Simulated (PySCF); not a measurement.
## GeH₂O: geometry relaxation

System: GeH₂O, multiplicity 3, SMILES [OH][GeH].
Method: PBE0-D3(BJ)/def2-SVP geometry optimisation, gas phase (PySCF 2.14.0).

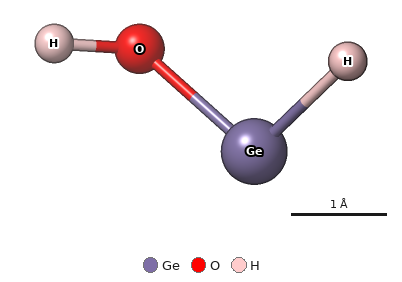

Figure 1. The starting structure (ball-and-stick view, seen at a tilt). Sticks mark near contacts. Bond lengths as drawn: Ge–H 1.61 Å, Ge–O 1.78 Å and H–O 0.95 Å.

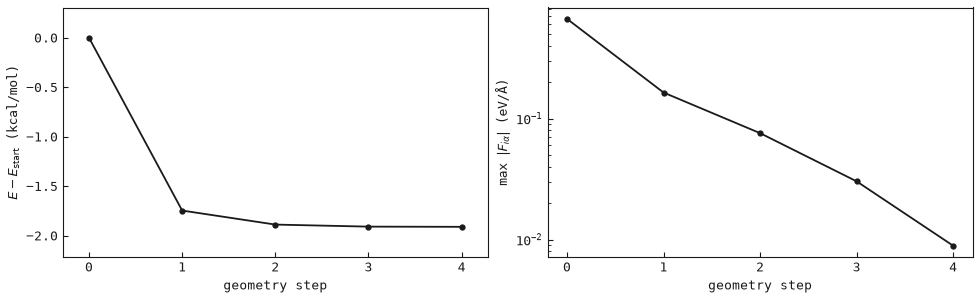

Figure 2. Progress of the relaxation, step by step (steps are counted from 0).

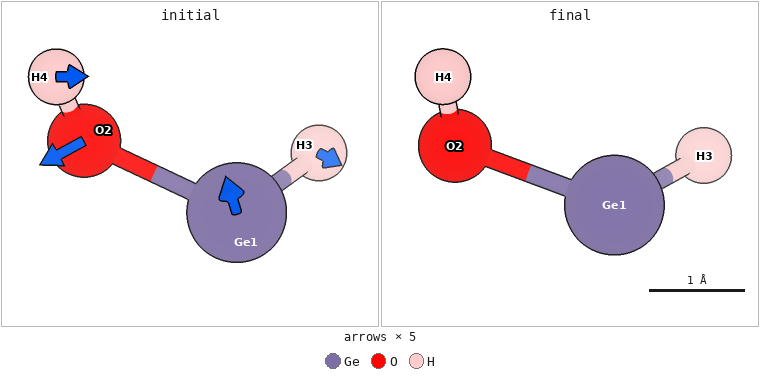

Figure 3. Before (left) and after (right) the relaxation, at one scale (ball-and-stick view, seen at a tilt). The blue arrows give the displacements, magnified 5 times. O2 moves most after the best rigid fit: 0.11 Å. By element the largest moves are O 0.11 Å, Ge 0.09 Å, H 0.07 Å. Among the contacts that change: Ge1–H3 1.609 → 1.566 Å, Ge1–O2 1.779 → 1.792 Å, O2–H4 0.954 → 0.965 Å. Among the angles that change: Ge1–O2–H4 122.5° → 111.2°, O2–Ge1–H3 105.9° → 114.7°. The energy falls by 1.91 kcal/mol in 4 geometry steps. The largest force component goes from 0.67 to 0.0089 eV/Å. (Atoms are counted from 1 in the order of the input.)

These pictures come from the run below.

### Input file
```
{"job": {"xc": "PBE0", "basis": "def2-SVP", "d3": "d3bj", "grid": 2, "kind": "geom", "shake": 0.01}, "charge": 0, "multiplicity": 3}
Ge    -0.521320     0.368098    -0.744821
O      0.844967     0.225420     0.384796
H     -1.083941    -1.125442    -0.946238
H      0.788055     0.501780     1.296109
```

The first line tells a small driver script what to run in PySCF; the rest is the geometry in Å.

Command:
```bash
OMP_NUM_THREADS=1 python <driver script> task.json out
```

### Log
```
step   0  E = -2152.68511762  max force = 0.012973
step   1  E = -2152.68790039  max force = 0.003193
step   2  E = -2152.68812629  max force = 0.001473
step   3  E = -2152.68815940  max force = 0.000590
step   4  E = -2152.68816260  max force = 0.000172
optimisation converged
```

### Trajectory as extended XYZ (Å, eV, eV/Å), 5 frames, from step=0 to step=4
```
4
Properties=species:S:1:pos:R:3:forces:R:3 step=0 energy=-58577.54572
Ge   -0.5213    0.3681   -0.7448   -0.2369  -0.6671   0.1747
O     0.8450    0.2254    0.3848    0.5963  -0.1304  -0.4869
H    -1.0839   -1.1254   -0.9462    0.0055   0.5393  -0.0990
H     0.7881    0.5018    1.2961   -0.3649   0.2582   0.4112
4
Properties=species:S:1:pos:R:3:forces:R:3 step=1 energy=-58577.62144
Ge   -0.5157    0.2904   -0.6550    0.0405   0.1642   0.0345
O     0.9398    0.2315    0.3911    0.0290  -0.0376  -0.0474
H    -1.1679   -1.0733   -1.0430    0.0245  -0.0856   0.0598
H     0.7715    0.5213    1.2967   -0.0940  -0.0410  -0.0468
4
Properties=species:S:1:pos:R:3:forces:R:3 step=2 energy=-58577.62759
Ge   -0.5100    0.3100   -0.6662   -0.0419   0.0300  -0.0297
O     0.9427    0.2417    0.3767    0.0758  -0.0031   0.0027
H    -1.1527   -1.0749   -1.0082    0.0042  -0.0137   0.0207
H     0.7478    0.4931    1.2876   -0.0381  -0.0132   0.0063
4
Properties=species:S:1:pos:R:3:forces:R:3 step=3 energy=-58577.62849
Ge   -0.5074    0.3173   -0.6742   -0.0139  -0.0094  -0.0037
O     0.9471    0.2528    0.3692    0.0303   0.0087   0.0008
H    -1.1469   -1.0765   -0.9889   -0.0062   0.0014  -0.0023
H     0.7350    0.4762    1.2838   -0.0102  -0.0007   0.0052
4
Properties=species:S:1:pos:R:3:forces:R:3 step=4 energy=-58577.62857
Ge   -0.5071    0.3164   -0.6748   -0.0036  -0.0082   0.0030
O     0.9493    0.2570    0.3677    0.0089   0.0058  -0.0021
H    -1.1475   -1.0779   -0.9860   -0.0023   0.0019  -0.0019
H     0.7330    0.4743    1.2830   -0.0030   0.0004   0.0011
```

### Summary

```tsv
quantity	value
outcome	converged
total energy	−2152.688163 hartree
⟨S²⟩	2.004
dipole moment	1.41 D
point group	C1
hardware	1 CPU thread, shared host
wall time	11 s
peak memory	0.31 GiB
```

Hardware: one thread of AMD EPYC 7R43. The machine was shared with other jobs.
